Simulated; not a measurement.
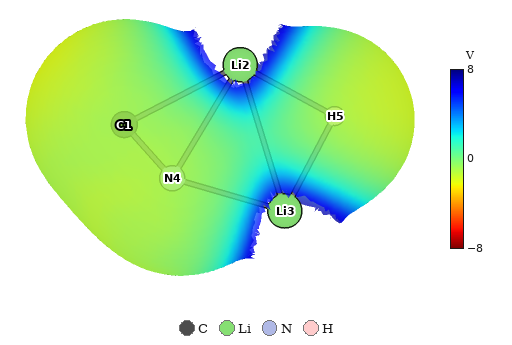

CHLi$_{2}$N. The molecular electrostatic potential painted on the density surface at 0.004 e/bohr³, seen across its widest extent; the colour scale runs from red (negative) to blue (positive).

Geometry: B3LYP/6-31G*.

These are results of an electronic-structure code, isolated molecule in a Gaussian basis; Kohn-Sham density functional theory, functional PBE0, not measurements.

```yaml
atoms:
  - { symbol: C, position_ang: [1.2780, 0.1096, -0.6678] }
  - { symbol: Li, position_ang: [-0.2674, 0.5152, 0.7605] }
  - { symbol: Li, position_ang: [-1.4283, -1.1614, -0.6978] }
  - { symbol: N, position_ang: [0.3762, -0.5718, -1.0087] }
  - { symbol: H, position_ang: [-1.8607, -0.2395, 0.7361] }
```

Q: Which sites attract a positive test charge, and which a negative one?

A: A positive charge is drawn to the negative regions and a negative charge to the positive ones. The most negative region (about −2.0 V) lies over C1, the most positive (about +6.5 V) over Li2 and Li3.

Q: What dipole moment does the calculation give?

A: Its dipole moment is 2.55 D.

Time and hardware: the run behind this (5 atoms in its input) took 1.8 s on one thread of Intel Xeon Platinum 8581C (Emerald Rapids). Launch command: `dft run input.yaml --threads 1 --pin off --max-ram 2610MiB --events-out events.jsonl --progress --plain --runs-dir runs`. The host was shared, and the program was a development build.
